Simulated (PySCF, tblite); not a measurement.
**C7H14BClO: geometry, infrared bands and NMR shifts**

Wanted: the infrared bands and NMR shifts of C7H14BClO (`C[C@H](CCl)OBC1CCC1`), by calculation.

The runs use tblite 0.8.0 and PySCF 2.14.0, with density-fitted response routines of our own; the level of theory stands in each step. All values are computed, except where a source is named. Atoms are numbered from 0 throughout.

**1. Starting geometry**

24 atoms, charge 0, multiplicity 1; geometry from: force field or distance geometry start.

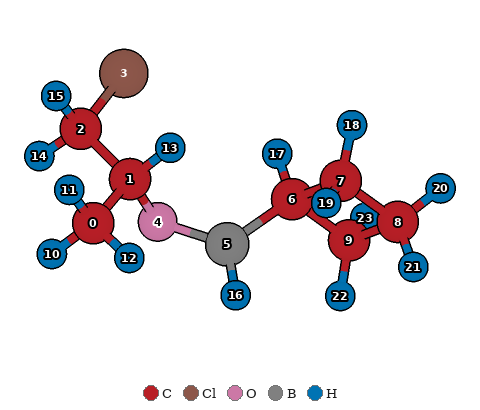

As it starts; carbon red, chlorine brown, oxygen pink, boron grey, hydrogen blue, atoms numbered.

**2. Optimising the geometry with GFN2-xTB**

Job settings and geometry (Å):

```
{"job": {"kind": "relax", "xc": "GFN2-xTB", "basis": "xTB"}, "charge": 0, "multiplicity": 1}
C     -2.847100    -0.955200     0.252900
C     -1.962900     0.184200    -0.273300
C     -2.810100     1.262500    -0.912000
Cl    -1.806300     2.647000    -1.441400
O     -1.058800    -0.325700    -1.228100
B      0.183700    -0.787900    -0.598700
C      1.411300     0.232300    -0.397400
C      1.934300     0.300800     1.045400
C      3.281200    -0.244400     0.579300
C      2.755500    -0.319600    -0.848500
H     -3.400800    -1.435100    -0.590100
H     -3.598300    -0.560600     0.985100
H     -2.246800    -1.720300     0.777500
H     -1.445700     0.659400     0.608600
H     -3.352800     0.867200    -1.800800
H     -3.575300     1.646600    -0.179600
H      0.280600    -1.903300    -0.223500
H      1.200400     1.233500    -0.810500
H      1.997100     1.343900     1.421800
H      1.427500    -0.393400     1.758900
H      4.092700     0.507100     0.701800
H      3.503600    -1.240300     1.005000
H      2.740100    -1.356500    -1.221100
H      3.285300     0.377700    -1.531200
```

Started as:

```sh
$ OMP_NUM_THREADS=1 python probes_run.py task.json out
```

One launch serves the whole session: the jobs run in the order shown.

Log:

```text
step      E/eV     max force
  0    -869.71003    2.261
  1    -869.94644    1.281
  2    -870.02370    0.690
  3    -870.05636    0.451
  4    -870.07987    0.229
  5    -870.08792    0.262
  6    -870.10228    0.245
  7    -870.10892    0.213
  8    -870.11502    0.190
  9    -870.12142    0.193
 10    -870.13220    0.229
 11    -870.14806    0.315
 12    -870.16979    0.384
 13    -870.19476    0.467
 14    -870.22377    0.443
 15    -870.25552    0.367
 16    -870.28961    0.413
 17    -870.32244    0.501
 18    -870.34499    0.486
 19    -870.37591    0.455
 20    -870.40372    0.405
 21    -870.45542    0.503
 22    -870.47508    0.424
 23    -870.51987    0.616
 24    -870.54856    0.443
 25    -870.58430    0.493
 26    -870.61872    0.465
 27    -870.64582    0.386
 28    -870.66700    0.304
 29    -870.68171    0.286
 30    -870.69697    0.265
 31    -870.71095    0.292
 32    -870.72396    0.276
 33    -870.73280    0.189
 34    -870.73839    0.148
 35    -870.74271    0.141
 36    -870.74713    0.140
 37    -870.75121    0.137
 38    -870.75543    0.175
 39    -870.76083    0.208
 40    -870.76895    0.307
 41    -870.77974    0.333
 42    -870.79121    0.194
 43    -870.80144    0.220
 44    -870.81163    0.263
 45    -870.82246    0.257
 46    -870.83192    0.174
 47    -870.83831    0.156
 48    -870.84303    0.158
 49    -870.84774    0.213
 50    -870.85265    0.177
 51    -870.85693    0.143
 52    -870.86056    0.148
 53    -870.86437    0.148
 54    -870.86888    0.179
 55    -870.87383    0.151
 56    -870.87871    0.144
 57    -870.88332    0.158
 58    -870.88790    0.154
 59    -870.89194    0.130
 60    -870.89505    0.095
 61    -870.89724    0.097
 62    -870.89887    0.094
 63    -870.89998    0.085
 64    -870.90083    0.061
 65    -870.90171    0.070
 66    -870.90284    0.085
 67    -870.90407    0.093
 68    -870.90508    0.067
 69    -870.90582    0.056
 70    -870.90654    0.061
 71    -870.90738    0.072
 72    -870.90834    0.075
 73    -870.90929    0.065
 74    -870.91019    0.068
 75    -870.91105    0.087
 76    -870.91189    0.077
 77    -870.91269    0.061
 78    -870.91352    0.074
 79    -870.91451    0.087
 80    -870.91585    0.107
 81    -870.91769    0.100
 82    -870.92004    0.114
 83    -870.92272    0.113
 84    -870.92557    0.134
 85    -870.92860    0.148
 86    -870.93196    0.150
 87    -870.93485    0.155
 88    -870.93719    0.101
 89    -870.93831    0.065
 90    -870.93939    0.064
 91    -870.94016    0.077
 92    -870.94071    0.057
 93    -870.94115    0.049
 94    -870.94158    0.058
 95    -870.94196    0.049
 96    -870.94231    0.035
 97    -870.94262    0.041
 98    -870.94293    0.041
 99    -870.94329    0.049
100    -870.94370    0.047
101    -870.94416    0.042
102    -870.94470    0.044
103    -870.94533    0.061
104    -870.94603    0.059
105    -870.94668    0.050
106    -870.94734    0.047
107    -870.94792    0.044
108    -870.94841    0.044
109    -870.94877    0.043
110    -870.94905    0.033
111    -870.94928    0.040
112    -870.94947    0.032
113    -870.94962    0.028
114    -870.94975    0.022
115    -870.94992    0.032
116    -870.95019    0.036
117    -870.95052    0.037
118    -870.95082    0.041
119    -870.95106    0.043
120    -870.95131    0.047
121    -870.95166    0.048
122    -870.95205    0.039
123    -870.95233    0.029
124    -870.95247    0.028
125    -870.95257    0.026
126    -870.95269    0.030
127    -870.95285    0.025
128    -870.95297    0.021
129    -870.95304    0.020
130    -870.95313    0.022
131    -870.95322    0.023
132    -870.95331    0.017
133    -870.95336    0.011
134    -870.95339    0.012
135    -870.95341    0.010
136    -870.95343    0.009
```

Step by step: (not every step is listed)

```tsv
step	energy from step 0 (eV)	largest force (eV/Å)
0	0.0000	2.2605
1	-0.2364	1.2809
2	-0.3137	0.6898
3	-0.3463	0.4514
4	-0.3698	0.2286
5	-0.3779	0.2622
6	-0.3922	0.2448
7	-0.3989	0.2129
8	-0.4050	0.1897
20	-0.6937	0.4053
32	-1.0139	0.2765
44	-1.1016	0.2626
56	-1.1687	0.1440
68	-1.1951	0.0670
80	-1.2058	0.1071
92	-1.2307	0.0574
104	-1.2360	0.0591
116	-1.2402	0.0356
128	-1.2429	0.0205
131	-1.2432	0.0231
132	-1.2433	0.0167
133	-1.2433	0.0114
134	-1.2434	0.0118
135	-1.2434	0.0105
136	-1.2434	0.0092
```

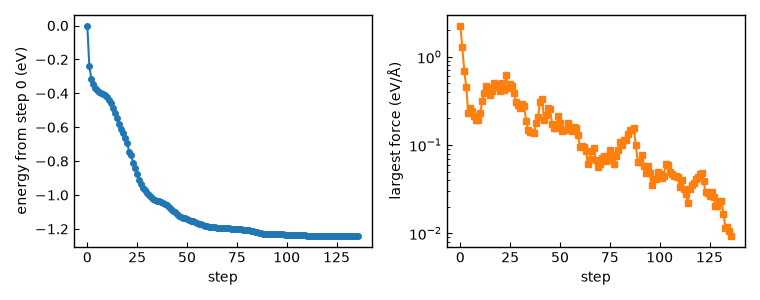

Energy and largest force along the relaxation.

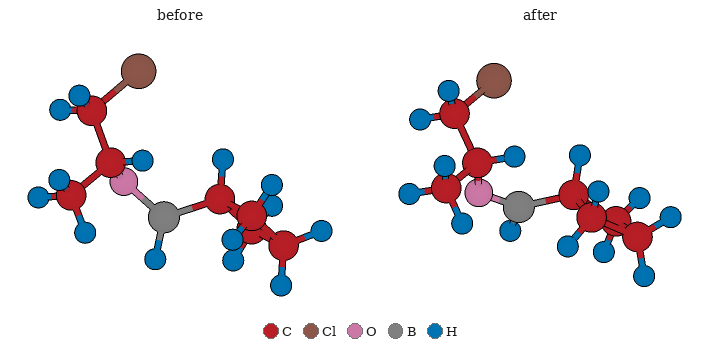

Before and after, at one scale.

Distances of close pairs at the start and the end, largest changes first:

```tsv
bond	before (Å)	after (Å)	change (Å)
O4–B5	1.468	1.330	-0.138
C2–H15	1.127	1.089	-0.038
C0–H11	1.121	1.086	-0.035
C1–H13	1.127	1.097	-0.030
C0–H10	1.117	1.087	-0.030
C7–H19	1.117	1.090	-0.027
C8–H20	1.113	1.089	-0.024
C2–H14	1.114	1.090	-0.024
```

The final coordinates are the input of the step that follows.

**3. Vibrational analysis with GFN2-xTB**

Job settings and geometry (Å):

```
{"job": {"kind": "ir", "xc": "GFN2-xTB", "basis": "xTB"}, "charge": 0, "multiplicity": 1}
C     -2.662876    -0.659110     0.765437
C     -1.771150     0.149337    -0.176633
C     -2.622397     1.091502    -1.028436
Cl    -1.586025     2.175051    -1.987144
O     -1.093047    -0.739923    -1.036043
B      0.216407    -0.770146    -1.266278
C      1.292484     0.157032    -0.540886
C      1.475556    -0.039377     0.989199
C      2.992177    -0.150702     0.788795
C      2.791002    -0.164104    -0.732536
H     -3.382420    -1.236467     0.190971
H     -3.192477     0.000498     1.446736
H     -2.050227    -1.346258     1.342775
H     -1.056343     0.740747     0.408795
H     -3.226782     0.520034    -1.732551
H     -3.255245     1.719291    -0.402890
H      0.532397    -1.583751    -2.053124
H      1.102394     1.211358    -0.761185
H      1.146273     0.787950     1.617984
H      1.025781    -0.960105     1.360693
H      3.536794     0.722166     1.144602
H      3.452275    -1.043255     1.208987
H      2.962578    -1.140688    -1.180380
H      3.361137     0.578685    -1.286873
```

Log:

```text
mode    cm-1     km/mol
  1      26.1      0.93
  2      36.9      0.17
  3      50.3      0.07
  4      71.1      1.93
  5     104.0      0.42
  6     156.7      1.37
  7     186.6      0.06
  8     195.7      0.31
  9     264.7      0.76
 10     289.1      0.85
 11     349.4      0.41
 12     385.5      4.56
 13     497.6      8.98
 14     546.9      0.64
 15     692.9     14.17
 16     743.3     15.52
 17     749.5     49.49
 18     795.4      1.86
 19     816.9      0.95
 20     826.0      5.16
 21     869.3      8.17
 22     909.0      1.18
 23     937.3      2.83
 24    1000.8      0.73
 25    1025.5      8.13
 26    1040.3     16.75
 27    1044.3      7.32
 28    1049.2      3.18
 29    1069.8     22.56
 30    1090.3     13.97
 31    1096.9      2.07
 32    1119.6      4.14
 33    1138.3     20.80
 34    1179.8     29.65
 35    1189.0      5.59
 36    1196.4      2.63
 37    1227.4      5.32
 38    1231.0      9.07
 39    1243.6      8.39
 40    1252.7      7.95
 41    1264.9      0.12
 42    1278.3      9.82
 43    1303.0      0.56
 44    1309.0     12.00
 45    1338.9    360.47
 46    1396.8      7.05
 47    1415.4      1.25
 48    1474.5      3.15
 49    1476.4      0.53
 50    1482.5      0.92
 51    1488.9      5.34
 52    1499.4      0.32
 53    2593.9    150.46
 54    2913.9     22.98
 55    2941.1     32.12
 56    2973.2     33.47
 57    2990.0      9.55
 58    2990.4     35.02
 59    2994.0      4.67
 60    2995.7      6.09
 61    3008.2     83.74
 62    3012.8     90.87
 63    3017.1     64.41
 64    3048.1     19.20
 65    3050.5     20.02
 66    3052.4     17.30
```

Which atoms move in the most intense modes:

```tsv
cm⁻¹	km/mol	atoms
750	49.5	H16 47 %, B5 27 %
1339	360.5	B5 52 %, O4 29 %
2594	150.5	H16 92 %
2973	33.5	H18 51 %, H19 25 %
2990	35.0	H18 33 %, H19 30 %, H21 12 %
3008	83.7	H21 55 %, H23 29 %
3013	90.9	H20 63 %, H23 21 %
3017	64.4	H22 72 %, H23 14 %
```

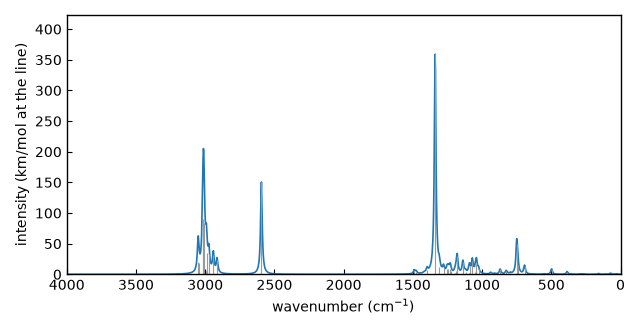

The infrared spectrum from these modes, unscaled. Lines are broadened to a width of 14 cm⁻¹ (Lorentzian).

**4. NMR shieldings: PBE0/pcSseg-1**

The job, as its differences from that of step 3:

```diff
@@ -1,2 +1,2 @@
-{"job": {"kind": "ir", "xc": "GFN2-xTB", "basis": "xTB"}, "charge": 0, "multiplicity": 1}
+{"job": {"kind": "nmr", "xc": "PBE0", "basis": "pcSseg-1"}, "charge": 0, "multiplicity": 1}
 C     -2.662876    -0.659110     0.765437
```

With the program's defaults for keys left out, this is: GIAO PBE0/pcSseg-1 NMR shielding, non-relativistic, gas phase.

Log:

```text
coarse grid: 20080 points
cycle   1  E = -834.6263388134  dE =  1.173e+00  |g| = 6.643e-01  |ddm| = 4.274e+00
cycle   2  E = -834.5508278201  dE =  7.551e-02  |g| = 9.368e-01  |ddm| = 1.295e+00
cycle   3  E = -834.7202095419  dE = -1.694e-01  |g| = 1.188e-01  |ddm| = 7.876e-01
cycle   4  E = -834.7226217298  dE = -2.412e-03  |g| = 4.532e-02  |ddm| = 1.180e-01
cycle   5  E = -834.7230487446  dE = -4.270e-04  |g| = 1.083e-02  |ddm| = 4.283e-02
cycle   6  E = -834.7230747074  dE = -2.596e-05  |g| = 2.724e-03  |ddm| = 1.188e-02
cycle   7  E = -834.7230764054  dE = -1.698e-06  |g| = 7.034e-04  |ddm| = 2.816e-03
final grid: 187832 points
cycle   8  E = -834.7943624357  dE = -7.555e-05  |g| = 1.389e-02  |ddm| = 4.333e-02
cycle   9  E = -834.7943229478  dE =  3.949e-05  |g| = 1.981e-02  |ddm| = 2.433e-02
cycle  10  E = -834.7944044883  dE = -8.154e-05  |g| = 2.029e-03  |ddm| = 1.446e-02
cycle  11  E = -834.7944052563  dE = -7.679e-07  |g| = 4.914e-04  |ddm| = 1.933e-03
cycle  12  E = -834.7944053023  dE = -4.604e-08  |g| = 1.063e-04  |ddm| = 4.862e-04
cycle  13  E = -834.7944053048  dE = -2.457e-09  |g| = 3.476e-05  |ddm| = 1.457e-04
cycle  14  E = -834.7944053050  dE = -2.744e-10  |g| = 8.663e-06  |ddm| = 3.519e-05
converged SCF energy = -834.7944053050

GIAO shielding tensors (ppm)
atom      isotropic    diamagn.    paramagn.     s11        s22        s33       span
  0 C      163.686     247.204     -83.517    144.893    158.426    187.740     42.846
  1 C      108.823     243.773    -134.951     87.337    106.432    132.698     45.361
  2 C      130.028     248.218    -118.191    100.697    133.855    155.531     54.833
  3 Cl     872.020    1147.668    -275.648    701.372    839.110   1075.577    374.205
  4 O      113.459     394.903    -281.443    -31.313     85.561    286.130    317.443
  5 B       50.893     193.291    -142.397      7.399     55.007     90.274     82.875
  6 C      162.954     252.307     -89.353    148.947    166.631    173.285     24.338
  7 C      164.753     247.040     -82.287    145.707    161.228    187.323     41.616
  8 C      166.168     253.312     -87.143    151.856    164.662    181.987     30.132
  9 C      162.287     250.980     -88.693    148.355    158.160    180.347     31.992
 10 H       30.330      29.314       1.016     26.713     28.406     35.870      9.156
 11 H       30.778      29.676       1.102     26.669     28.314     37.352     10.683
 12 H       30.257      31.006      -0.749     25.591     29.157     36.024     10.434
 13 H       27.649      34.189      -6.540     25.617     26.941     30.389      4.772
 14 H       28.160      29.492      -1.332     22.539     28.093     33.850     11.312
 15 H       28.266      29.547      -1.281     21.819     29.114     33.866     12.047
 16 H       26.460      31.555      -5.095     24.536     26.427     28.416      3.880
 17 H       29.141      33.799      -4.658     24.275     28.773     34.374     10.099
 18 H       29.593      32.307      -2.714     25.700     28.959     34.120      8.420
 19 H       29.877      32.933      -3.056     25.764     30.432     33.435      7.672
 20 H       29.468      30.027      -0.559     26.365     27.152     34.886      8.521
 21 H       29.699      29.591       0.108     26.318     26.542     36.236      9.918
 22 H       29.337      31.027      -1.690     26.404     27.513     34.092      7.688
 23 H       29.473      30.000      -0.527     26.266     26.629     35.523      9.257
```

Wall time 3.3 min (1 thread of Intel Xeon at 2.50GHz, shared host); peak memory 1.1 GiB.

Shifts follow as δ = σ(reference) − σ, with reference shieldings (ppm) from runs at the same level and on the same kind of geometry: 1H TMS 31.72, 13C TMS 186.9, 17O H2O 336.1, 11B BF3·OEt2 100.1, 35Cl HCl 950. The references are single molecules in the gas phase, so shifts against H2O, NH3, PH3, H3PO4 or CFCl3 are not on the usual liquid scales and can be off by tens of ppm. Atoms listed in one row are averaged.

```tsv
atoms	environment	σ (ppm)	δ (ppm)	δ scaled to CDCl3
C1	sp3 CH bonded to O	108.8	78.1	74.3
C2	sp3 CH2 bonded to Cl	130.0	56.9	53.6
C9	sp3 CH2 in a ring	162.3	24.6	22.1
C6	sp3 CH bonded to B	163.0	24.0	21.5
C0	methyl carbon	163.7	23.2	20.8
C7	sp3 CH2 in a ring	164.8	22.2	19.7
C8	sp3 CH2 in a ring	166.2	20.8	18.3
H16	hydrogen on a boron bonded to C, O	26.46	5.26	–
H13	hydrogen on an sp3 CH bonded to O	27.65	4.07	3.94
H14	hydrogen on an sp3 CH2 bonded to Cl	28.16	3.56	3.46
H15	hydrogen on an sp3 CH2 bonded to Cl	28.27	3.45	3.36
H17	hydrogen on an sp3 CH bonded to B	29.14	2.58	2.53
H22	hydrogen on an sp3 CH2 in a ring	29.34	2.38	2.35
H20	hydrogen on an sp3 CH2 in a ring	29.47	2.25	2.23
H23	hydrogen on an sp3 CH2 in a ring	29.47	2.24	2.22
H18	hydrogen on an sp3 CH2 in a ring	29.59	2.12	2.11
H21	hydrogen on an sp3 CH2 in a ring	29.70	2.02	2.01
H19	hydrogen on an sp3 CH2 in a ring	29.88	1.84	1.84
H10, H11, H12	hydrogen on a methyl carbon	30.46	1.26	1.29
Cl3	chlorine bonded to C	872	78	–
O4	oxygen bonded to C, B	113.5	222.6	–
B5	boron bonded to C, O, H	50.9	49.2	–
```

The scaled column applies a straight-line fit of computed shieldings to shifts measured in CDCl3, with any fitted terms for Cl, Br or S neighbours (root-mean-square error 0.16 ppm for H, 1.9 ppm for C).

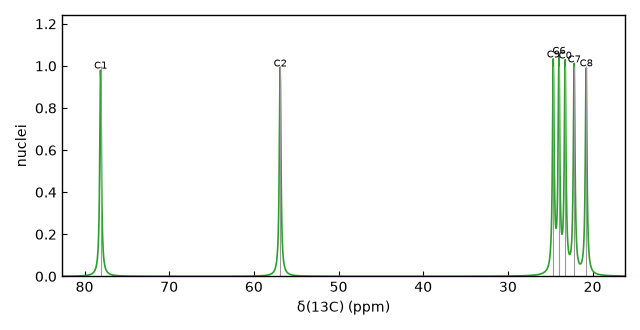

13C lines at the computed shifts, without couplings. Lines are broadened to a width of 0.23 ppm (Lorentzian).

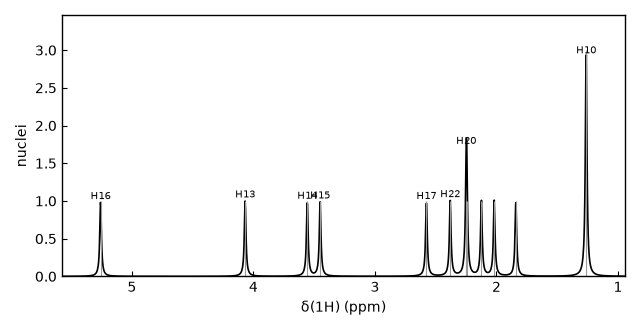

1H lines at the computed shifts, without couplings. Lines are broadened to a width of 0.02 ppm (Lorentzian).

The run also stored atomic charges by several schemes (e):

```tsv
atoms	Mulliken	IAO	Hirshfeld	ESP fit
C0	-0.21	-0.43	-0.12	-0.66
C1	-0.08	0.10	0.05	0.44
C2	-0.13	-0.25	-0.04	-0.57
Cl3	-0.16	-0.11	-0.06	-0.11
O4	-0.46	-0.36	-0.15	-0.30
B5	0.51	0.26	0.17	0.12
C6	-0.54	-0.28	-0.10	0.33
C7	-0.22	-0.26	-0.07	-0.20
C8	-0.21	-0.26	-0.07	0.06
C9	-0.14	-0.25	-0.07	-0.24
```

Hirshfeld charges:

C0 -0.12; C1 0.05; C2 -0.04; Cl3 -0.06; O4 -0.15; B5 0.17; C6 -0.10; C7 -0.07; C8 -0.07; C9 -0.07; H10 0.05; H11 0.05; H12 0.05; H13 0.04; H14 0.05; H15 0.05; H16 -0.07; H17 0.03; H18 0.03; H19 0.03; H20 0.04; H21 0.04; H22 0.03; H23 0.04

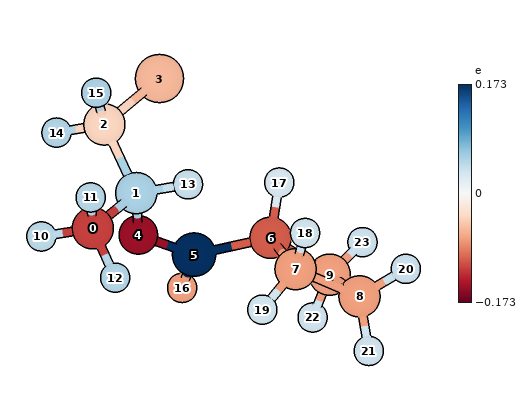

Hirshfeld charges, as colours on the atoms.

Mayer bond orders: C0–C1 1.05, C1–C2 1.00, C2–Cl3 0.99, C1–O4 0.86, O4–B5 1.23, B5–C6 0.91, C6–C7 1.02, C7–C8 1.06, C8–C9 1.05, C9–C6 1.04.

Ring of atoms C6, C7, C8, C9: NICS(0) 1.6, NICS(1) 0.6, NICS(1)zz 6.3 ppm (means of both faces).

Orbitals, density, ELF and potential are computed afterwards from the orbital file.

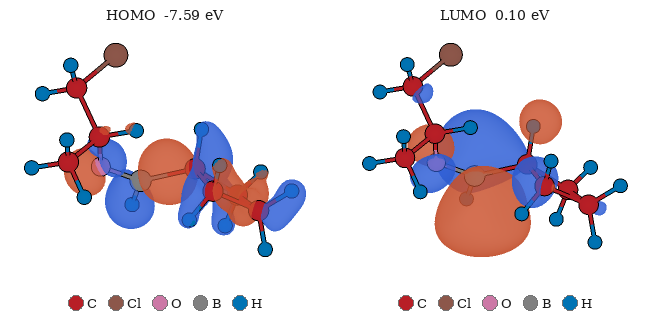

Frontier orbitals at PBE0/pcSseg-1; each surface holds 70 % of the orbital's density, blue and red mark the sign.

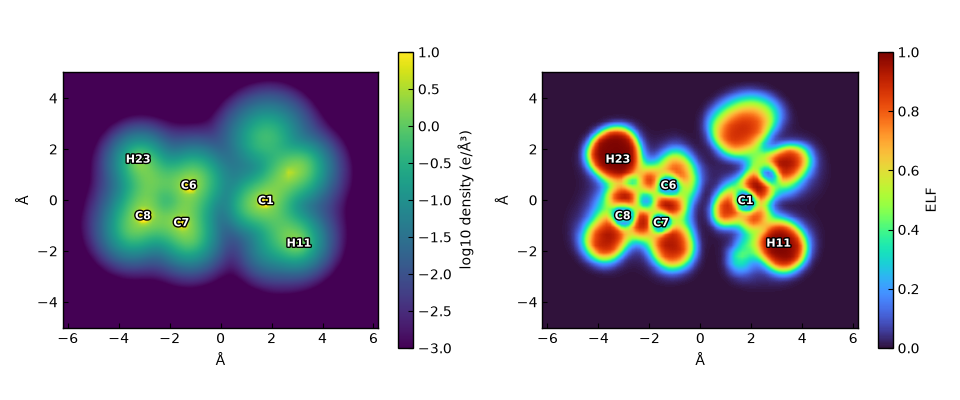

Density (left) and ELF (right) in a plane through or near 6 of the atoms.

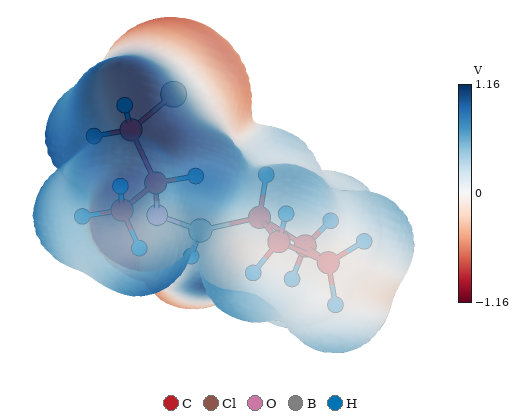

The potential that a unit positive charge feels on the 0.002 e/bohr³ surface, from -1.08 V near O4 to 1.16 V near H15.

**5. Outcome**

```
                                                              quantity                                                                       value
                             strongest single infrared mode (GFN2-xTB)                                                       1339 cm⁻¹, 360 km/mol
                                          zero-point energy (GFN2-xTB)                                                              125.8 kcal/mol
                                13C shifts against TMS (PBE0/pcSseg-1)                                78.1, 56.9, 24.6, 24.0, 23.2, 22.2, 20.8 ppm
1H shifts against TMS (PBE0/pcSseg-1, means over atoms taken as alike)  5.26, 4.07, 3.56, 3.45, 2.58, 2.38, 2.25, 2.24, 2.12, 2.02, 1.84, 1.26 ppm
                               35Cl shifts against HCl (PBE0/pcSseg-1)                                                                      78 ppm
                                17O shifts against H2O (PBE0/pcSseg-1)                                                                   222.6 ppm
                           11B shifts against BF3·OEt2 (PBE0/pcSseg-1)                                                                    49.2 ppm
                                 surface potential, least and greatest                                                          -1.08 V and 1.16 V
```

Over 136 steps the energy fell by 1.243 eV; of the close pairs, O4–B5 changed most, 1.468 to 1.330 Å. No mode is imaginary among the 66: a minimum at this level. The strongest single mode, at 1339 cm⁻¹, moves mainly B5 and O4. Unscaled tight-binding wavenumbers are off by several per cent, some by more. Its intensities can rank the bands wrongly. At PBE0/pcSseg-1: The widest tensor belongs to Cl3: span 374 ppm, with a paramagnetic part of -276 ppm.
